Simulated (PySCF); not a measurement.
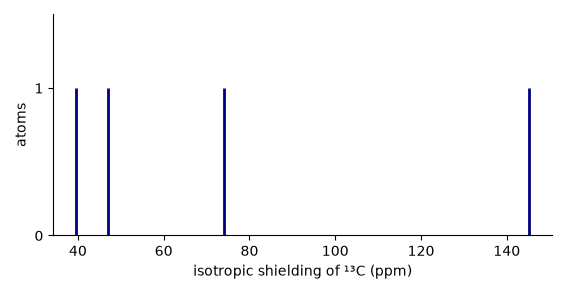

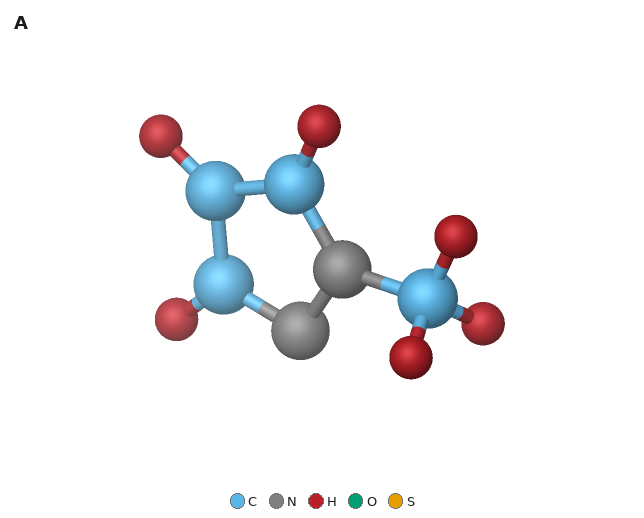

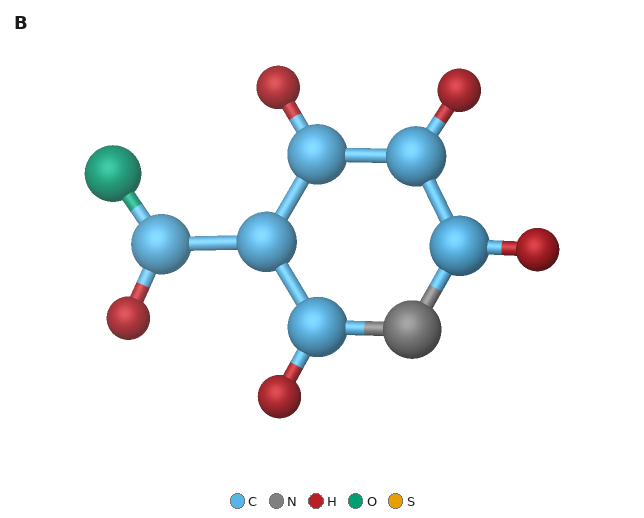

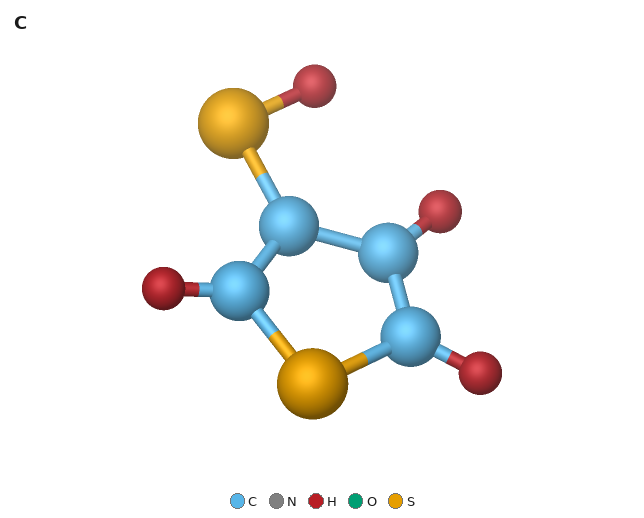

The sticks are computed shieldings of one of the molecules, for one fixed geometry (PBE0-D3(BJ)/def2-SVP) without averaging over rotations. Low shielding means a high chemical shift. Method: GIAO ωB97X-D/pcSseg-1 NMR shielding, non-relativistic, IEF-PCM chloroform (PySCF 2.14.0).

Match the spectrum to a structure.

Answer. A, `Cn1cccn1`. Its 4 C atoms give lines at 39.5, 47.0, 74.0, 145.2 ppm.

Timing: 3 timed runs behind this (wB97X-D/pcSseg-1 NMR shielding; inputs of 10 to 13 atoms) took 11 to 21 s of wall time each, on one thread of Arm Neoverse V1 or Arm Neoverse V2. The hosts were shared with other jobs, which can slow a run.
